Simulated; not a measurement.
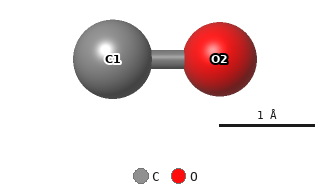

Figure 1. The input geometry (ball-and-stick view, seen on its broad side; atoms are numbered from 1 in the order of the input). Bond lengths as drawn: C–O 1.13 Å.

**Run report: CO, single-point calculation**

The run: single-point calculation of CO. Method and program: B2PLYP/def2-TZVPP, RKS.

The geometry was optimised with PBE0/def2-SVP.

**Input file**
```yaml
crystal:
  periodic: [false, false, false]
  atoms:
    - {symbol: C, position_ang: [-0.004486, 0.013574, -0.001024]}
    - {symbol: O, position_ang: [-0.367144, 1.078326, -0.087196]}
basis:
  gaussian: {orbitals: def2-TZVPP}
hamiltonian: {xc: {name: B2PLYP}}
correlation: {frozen_orbitals: {C: 1, O: 1}}
```

Launched with:
```bash
dft run molecule.yaml --threads 1 --pin off --max-ram 3480MiB --events-out events.jsonl --progress --plain --runs-dir runs
```

**What the program printed**
```
Functional definition: B2PLYP
  name "B2PLYP"
  parameter a = 0.53
  parameter c = 0.27
  exchange = (1 - a)*b88_x + a*exact_x
  correlation = (1 - c)*lyp_c + c*(mp2_os + mp2_ss)
407 factors; integrals over basis functions are off by at most 7.0e-4 eV
mean field evaluation 1: about -3078.1021 eV, gradient 3.1e1 eV
mean field evaluation 2: about -3078.1038 eV, gradient 3.1e1 eV
mean field evaluation 4: about -3079.5157 eV, gradient 3.6e0 eV
mean field evaluation 8: about -3079.5422 eV, gradient 6.7e-3 eV
mean field -3079.54221622 eV, -113.1710890575 hartree, gradient 3.1e-6 eV, S^2 0.000000; 0 other end points of the search recorded, 0 dependent functions left out
2 core orbitals not correlated: weight in the atoms' cores, before any rotation towards them, 1.000 or more for the frozen orbitals, at most 0.000 for the correlated occupied ones
reference -3079.54231052 eV, -113.1710925229 hartree; 5, 5 occupied and 55, 55 virtual orbitals, 407 factors
second order -11.86688420 eV of doubles, -0.00000000 eV of singles
Total energy: -3082.74636925 eV, -113.2888395095 hartree
```

**Key numbers**

- outcome: converged
- total energy: −113.288840 hartree
- SCF energy: −113.171093 hartree
- basis functions: 62
- SCF solution under orbital rotations: stable
- hardware: 1 thread of Arm Neoverse V1, 24 GiB of memory available, shared host
- wall time: 0.66 s
- peak memory: 0.084 GiB
